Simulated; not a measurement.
## RaCl$_{3}$: one change and its effect

System: RaCl$_{3}$ (slab, 8 atoms in the cell).
Method of run A: DFT PBEsol, scalar-relativistic, plane waves, PAW, no spin polarisation.

Text and figures count atoms from 1; the logs count them from 0 in places.

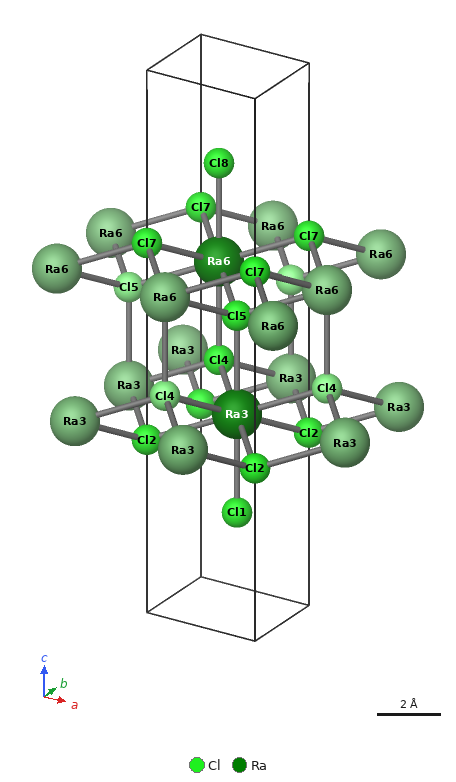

Figure 1. The structure as given in the input (ball-and-stick view of the cell of the calculation, with the vacuum cut short, seen slightly off an axis; neighbours outside the cell are drawn fainter; atoms are numbered from 1 in the order of the input). Near neighbours in the crystal (not all of them lie inside the picture): Cl has 1 Ra at 3.21 Å; Cl has 3 Ra at 3.21 Å; Ra has 8 Cl at 3.21 Å; Cl has 4 Ra at 3.21 Å.

### Input, run A
```yaml
crystal:
  lattice:
    - [5.2408764448, 0.0, 0.0]
    - [-2.6204382224, 4.5387321393, 0.0]
    - [0.0, 0.0, 25.6978942457]
  atoms:
    - { symbol: Cl, position: [0.6666666667, 0.3333333333, 0.291852707] }
    - { symbol: Cl, position: [0.0, 0.0, 0.3751116242] }
    - { symbol: Ra, position: [0.6666666667, 0.3333333333, 0.4167410828] }
    - { symbol: Cl, position: [0.3333333333, 0.6666666667, 0.4583705414] }
    - { symbol: Cl, position: [0.6666666667, 0.3333333333, 0.5416294586] }
    - { symbol: Ra, position: [0.3333333333, 0.6666666667, 0.5832589172] }
    - { symbol: Cl, position: [0.0, 0.0, 0.6248883758] }
    - { symbol: Cl, position: [0.3333333333, 0.6666666667, 0.708147293] }
basis:
  ecutwfc: 600
  ecutrho_ratio: 5
kpoints:
  mp_grid: { grid: [1, 6, 1] }
hamiltonian:
  xc: pbesol
scf:
  occupations: { method: gaussian, width: 0.05 }
output:
  forces: true
  stress: true
  eigenvalues: true
efield:
  axis: 3
  dipole_correction: true
  ramp_width: 0.04
```

Launched with:
```bash
dft run input.yaml --threads 2 --pin off --max-ram 5632MiB --backend cpu --events-out ev --progress --plain --runs-dir out
```

Hardware: 2 threads of Arm Neoverse V1, 24 GiB of memory available, shared host.

### Output, shortened to warnings, some set-up lines, iterations and results (run A)
```
Warning: crystal.symmetry: narrowed to the stabiliser of the k-point mesh — unitary ops 6 → 2; excluded 4 operations that carry a point of the 1×6×1 mesh (shift [0, 0, 0]) off the mesh (the run samples exactly the mesh kpoints.mp_grid names, as under crystal.symmetry.detect: false, and its converged state has the mesh's symmetry, not the crystal's; ε∞, the Born charges and the force constants of …
Basis set: ecut = 600 eV, 20611 PW (Γ), exchange–correlation on 96×96×480 points (8 copies of the dense FFT grid, shifted against one another)
Symmetry: 2 space group operations
k-points: 4 of 6 (time reversal used)
Initial density: superposition of atomic densities (neutral atoms: chi_scale 0, normalization atom)
[...]
SCF iter   1: F=—  HF=-36748.274400 eV  |F-HF|=—  |Δ(HF+E_count)|=         —  Δρ=1.51e-2  dr2=2.97e0  ethr=3.10e-3  p=0.000 e·Å  D=3.47e-14 V/Å  ΔV_dip=-0.00 eV  …
SCF iter   2: F=—  HF=-36747.920571 eV  |F-HF|=—  |Δ(HF+E_count)|=   3.54e-1  Δρ=1.32e-2  dr2=1.41e0  ethr=3.10e-3  p=0.000 e·Å  D=2.59e-6 V/Å  ΔV_dip=-0.00 eV  …
SCF iter   3: F=—  HF=-36747.953323 eV  |F-HF|=—  |Δ(HF+E_count)|=   3.28e-2  Δρ=1.40e-2  dr2=1.59e0  ethr=1.72e-3  p=0.000 e·Å  D=1.27e-5 V/Å  ΔV_dip=-0.00 eV  …
SCF iter   4: F=—  HF=-36747.981873 eV  |F-HF|=—  |Δ(HF+E_count)|=   2.85e-2  Δρ=1.78e-2  dr2=2.46e0  ethr=1.72e-3  p=0.000 e·Å  D=1.17e-5 V/Å  ΔV_dip=-0.00 eV  …
SCF iter   5: F=—  HF=-36747.910544 eV  |F-HF|=—  |Δ(HF+E_count)|=   7.13e-2  Δρ=1.67e-2  dr2=1.91e0  ethr=1.72e-3  p=-0.000 e·Å  D=-7.54e-5 V/Å  ΔV_dip=0.00 eV  …
[... 25 lines ...]
SCF iter  31: F=—  HF=-36747.789866 eV  |F-HF|=—  |Δ(HF+E_count)|=   1.24e-7  Δρ=4.65e-6  dr2=3.68e-7  ethr=1.13e-9  p=-0.000 e·Å  D=-2.59e-7 V/Å  ΔV_dip=0.00 eV  …
SCF iter  32: F=—  HF=-36747.789866 eV  |F-HF|=—  |Δ(HF+E_count)|=   4.70e-9  Δρ=4.90e-6  dr2=2.26e-7  ethr=4.48e-10  p=-0.000 e·Å  D=-5.04e-8 V/Å  ΔV_dip=0.00 eV  …
SCF iter  33: F=—  HF=-36747.789866 eV  |F-HF|=—  |Δ(HF+E_count)|=   1.36e-8  Δρ=4.64e-6  dr2=1.75e-7  ethr=2.75e-10  p=-0.000 e·Å  D=-8.84e-8 V/Å  ΔV_dip=0.00 eV  …
SCF iter  34: F=-36747.789866 eV  HF=-36747.789866 eV  |F-HF|=4.37e-8  |Δ(HF+E_count)|=   9.99e-9  Δρ=2.24e-6  dr2=5.28e-8  ethr=1.22e-10  p=-0.000 e·Å  D=-1.30e-7 V/Å  …
SCF 1 converged in 34 iterations: F = -36747.789866 eV  dr2 = 5.28e-8
SCF converged after 34 iterations
Free energy (F): -36747.789866 eV
Harris-Foulkes:  -36747.789866 eV  (|F-HF|=4.37e-8)
Internal energy: -36747.717617 eV  (E = F + TS)
E sigma→0 (E₀):  -36747.753741 eV
Entropy (-TS):   -0.072249 eV (-9.031 meV/atom)
Fermi energy:    -3.621815 eV
Dipole field:    D = 0.000052 V/Å  (p = 0.000176 e·Å, saw-weighted, corrected)
Work function:   Φ+ = 8.4757 eV   Φ− = 8.4771 eV
Levels:          The Fermi level and band energies are counted from a zero that moves with the ramp; work functions are not
--- Per-component energies (eV) ---
  E_band       = -1893.748292
  E_kinetic    = 1609.425156
  E_local      = -46773.787948  (includes V_loc(G=0)·N_el)
  E_nonlocal   = 1150.183263
  E_hartree    = 22030.689616
  E_xc         = -1819.145271
  E_vxc        = -1113.270766  (∫ρ·V_xc dr)
  E_paw        = -26370.058377  (= ΣΔE_a)
  E_vpaw       = -827.696027  (= ΣTr[D̂ρ^β])
  E_aug_tail   = 0.000494  (compensation charges beyond the density's cutoff)
  E_efield     = 0.000000  (sawtooth field / dipole correction)
  E_vefield    = 0.000000  (∫n·V_field dr)
  E_ewald      = 13424.068429
  E_core_change = 0.907022  (= ΣΔE_core)
  E_smearing   = -0.072249  (= −TS)
  E_closure    = -0.000000  (closes the sum)
  Σ components = -36747.789866   (vs F -36747.789866, Δ=0.00e0)
--- Forces (eV/Å), atoms counted from 1 ---
  atom   1  Cl     0.00000000    -0.00346982     0.33351191
  atom   2  Cl     0.00000000     0.09623110     0.09899107
  atom   3  Ra    -0.00000000     0.04989187    -0.37428878
  atom   4  Cl    -0.00000000    -0.16833810    -0.06669622
  atom   5  Cl     0.00000000     0.16834226     0.06670513
  atom   6  Ra     0.00000000    -0.04989499     0.37427144
  atom   7  Cl    -0.00000000    -0.09621570    -0.09898481
  atom   8  Cl    -0.00000000     0.00344933    -0.33351851
  max |Σ_I F_I| component: 8.79e-6 eV/Å
--- Stress (GPa, compression-positive) ---
       -0.602508      -0.000000      -0.000000
       -0.000000      -0.482596      -0.113730
       -0.000000      -0.113730      -0.644501
  P = ⅓ Tr σ = -0.5765 GPa (-5.765 kbar)
```

The input of run B differs as follows (lines with − go, lines with + come):
```diff
-  mp_grid: { grid: [1, 6, 1] }
+  mp_grid: { grid: [9, 9, 1] }
```

Predict how the results change.

The free energy of run B is 35.0 meV per atom higher, which measures how much it depends on this numerical setting. The largest force goes from 0.378 to 0.401 eV/Å. The work function goes from 8.48 to 8.51 eV. The SCF takes 15 iterations against 34. The irreducible k-points go from 4 to 12. On the same kind of shared host run B took about 1.6 times as long.

### Output, shortened to warnings, some set-up lines, iterations and results (run B)
```
Basis set: ecut = 600 eV, 20611 PW (Γ), exchange–correlation on 96×96×480 points (8 copies of the dense FFT grid, shifted against one another)
Symmetry: 6 space group operations
k-points: 12 of 81 (time reversal used)
Initial density: superposition of atomic densities (neutral atoms: chi_scale 0, normalization atom)
[...]
SCF iter   1: F=—  HF=-36748.006267 eV  |F-HF|=—  |Δ(HF+E_count)|=         —  Δρ=1.51e-2  dr2=2.82e0  ethr=3.10e-3  p=0.000 e·Å  D=3.47e-14 V/Å  ΔV_dip=-0.00 eV  …
SCF iter   2: F=—  HF=-36747.610654 eV  |F-HF|=—  |Δ(HF+E_count)|=   3.96e-1  Δρ=1.16e-2  dr2=1.17e0  ethr=3.10e-3  p=-0.000 e·Å  D=-5.66e-6 V/Å  ΔV_dip=0.00 eV  …
SCF iter   3: F=—  HF=-36747.619645 eV  |F-HF|=—  |Δ(HF+E_count)|=   8.99e-3  Δρ=8.46e-3  dr2=1.04e0  ethr=1.43e-3  p=-0.000 e·Å  D=-2.94e-6 V/Å  ΔV_dip=0.00 eV  …
SCF iter   4: F=—  HF=-36747.594715 eV  |F-HF|=—  |Δ(HF+E_count)|=   2.49e-2  Δρ=6.97e-3  dr2=8.11e-1  ethr=1.27e-3  p=0.000 e·Å  D=2.46e-7 V/Å  ΔV_dip=-0.00 eV  …
SCF iter   5: F=—  HF=-36747.539831 eV  |F-HF|=—  |Δ(HF+E_count)|=   5.49e-2  Δρ=4.34e-3  dr2=3.09e-1  ethr=9.89e-4  p=0.000 e·Å  D=3.47e-6 V/Å  ΔV_dip=-0.00 eV  …
[... 6 lines ...]
SCF iter  12: F=—  HF=-36747.510015 eV  |F-HF|=—  |Δ(HF+E_count)|=   3.63e-6  Δρ=1.27e-5  dr2=3.81e-6  ethr=1.68e-7  p=-0.000 e·Å  D=-1.98e-6 V/Å  ΔV_dip=0.00 eV  …
SCF iter  13: F=—  HF=-36747.510037 eV  |F-HF|=—  |Δ(HF+E_count)|=   2.24e-5  Δρ=1.15e-5  dr2=9.48e-7  ethr=4.65e-9  p=-0.000 e·Å  D=-1.15e-6 V/Å  ΔV_dip=0.00 eV  …
SCF iter  14: F=—  HF=-36747.510037 eV  |F-HF|=—  |Δ(HF+E_count)|=   1.96e-7  Δρ=3.64e-6  dr2=1.52e-7  ethr=1.16e-9  p=-0.000 e·Å  D=-6.83e-7 V/Å  ΔV_dip=0.00 eV  …
SCF iter  15: F=-36747.510037 eV  HF=-36747.510037 eV  |F-HF|=3.71e-9  |Δ(HF+E_count)|=   1.70e-9  Δρ=1.35e-6  dr2=1.81e-8  ethr=1.22e-10  p=-0.000 e·Å  D=-3.60e-7 V/Å  …
SCF 1 converged in 15 iterations: F = -36747.510037 eV  dr2 = 1.81e-8
SCF converged after 15 iterations
Free energy (F): -36747.510037 eV
Harris-Foulkes:  -36747.510037 eV  (|F-HF|=3.71e-9)
Internal energy: -36747.439082 eV  (E = F + TS)
E sigma→0 (E₀):  -36747.474560 eV
Entropy (-TS):   -0.070955 eV (-8.869 meV/atom)
Fermi energy:    -3.629582 eV
Dipole field:    D = 0.000028 V/Å  (p = 0.000096 e·Å, saw-weighted, corrected)
Work function:   Φ+ = 8.5118 eV   Φ− = 8.5125 eV
Levels:          The Fermi level and band energies are counted from a zero that moves with the ramp; work functions are not
--- Per-component energies (eV) ---
  E_band       = -1895.911273
  E_kinetic    = 1610.360660
  E_local      = -46772.181524  (includes V_loc(G=0)·N_el)
  E_nonlocal   = 1150.518855
  E_hartree    = 22028.268825
  E_xc         = -1819.375555
  E_vxc        = -1113.516718  (∫ρ·V_xc dr)
  E_paw        = -26370.006289  (= ΣΔE_a)
  E_vpaw       = -827.643278  (= ΣTr[D̂ρ^β])
  E_aug_tail   = 0.000494  (compensation charges beyond the density's cutoff)
  E_efield     = 0.000000  (sawtooth field / dipole correction)
  E_vefield    = 0.000000  (∫n·V_field dr)
  E_ewald      = 13424.068429
  E_core_change = 0.907022  (= ΣΔE_core)
  E_smearing   = -0.070955  (= −TS)
  E_closure    = 0.000000  (closes the sum)
  Σ components = -36747.510037   (vs F -36747.510037, Δ=0.00e0)
--- Forces (eV/Å), atoms counted from 1 ---
  atom   1  Cl     0.00000000    -0.00000000     0.30146722
  atom   2  Cl     0.00000000    -0.00000000     0.01781820
  atom   3  Ra    -0.00000000     0.00000000    -0.40148411
  atom   4  Cl    -0.00000000     0.00000000     0.02038850
  atom   5  Cl     0.00000000    -0.00000000    -0.02038193
  atom   6  Ra     0.00000000    -0.00000000     0.40146865
  atom   7  Cl    -0.00000000     0.00000000    -0.01782036
  atom   8  Cl    -0.00000000     0.00000000    -0.30145559
  max |Σ_I F_I| component: 5.87e-7 eV/Å
--- Stress (GPa, compression-positive) ---
       -0.183931      -0.000000      -0.000000
       -0.000000      -0.183931       0.000000
       -0.000000       0.000000      -0.436400
  P = ⅓ Tr σ = -0.2681 GPa (-2.681 kbar)
```

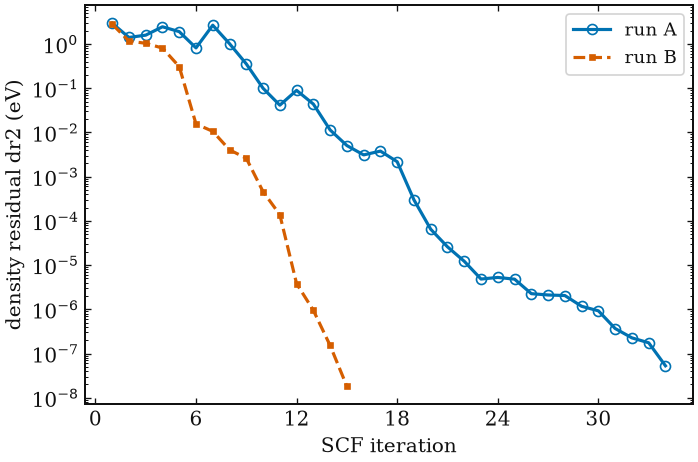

Figure 2. Convergence of the two runs: density residual dr2 against the SCF iteration. Run A takes 34 iterations in all, and run B takes 15.

### The two runs side by side

```tsv
quantity	run A	run B
outcome	converged	converged
free energy per atom (eV)	−4593.4737	−4593.4388
energy per atom, smearing taken to zero (eV)	−4593.4692	−4593.4343
gap on the mesh (eV)	0.00	0.00
work function (eV)	8.48	8.51
largest force (eV/Å)	0.378	0.401
SCF iterations	34	15
irreducible k-points	4	12
plane waves at Γ	20611	20611
wall time (shared host)	29 s	48 s
```

For both runs: Spin–orbit coupling is left out, which matters for Ra. For run A: Warnings: the k-point mesh lowers the symmetry that the run can use. The k-point mesh may be coarse for a cell of this size, so the results may not be converged.
